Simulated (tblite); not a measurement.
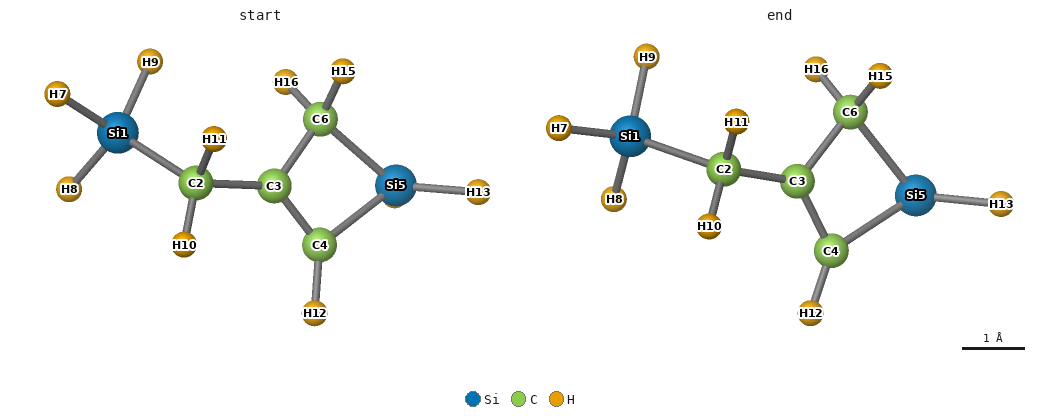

The structure of C4H10Si2 before (left) and after (right) a relaxation, at one scale.

A ball-and-stick model, seen at a tilt.

These are results of GFN2-xTB geometry optimisation, gas phase (tblite 0.8.0), not measurements. 

Q: What changed between the two?

A: After 95 geometry steps the energy has fallen by 106.2 kJ/mol. An H atom moves most after the best rigid fit: 0.63 Å. Largest moves by element: H 0.63 Å, C 0.26 Å, Si 0.17 Å. Some distances before and after: C–Si 1.798 → 1.927 Å, C–Si 1.822 → 1.912 Å, C–C 1.447 → 1.510 Å, C–Si 1.815 → 1.877 Å. Among the angles between lasting bonds that change: Si–C–H 118.3° → 109.0°, Si–C–H 129.8° → 138.4°, C–C–C 96.1° → 104.8°. Among other motions, torsion angles change about C–Si by about 25°. The run took 1.8 s on 1 thread of Intel(R) Xeon(R) Processor @ 2.50GHz, with other jobs on the host.
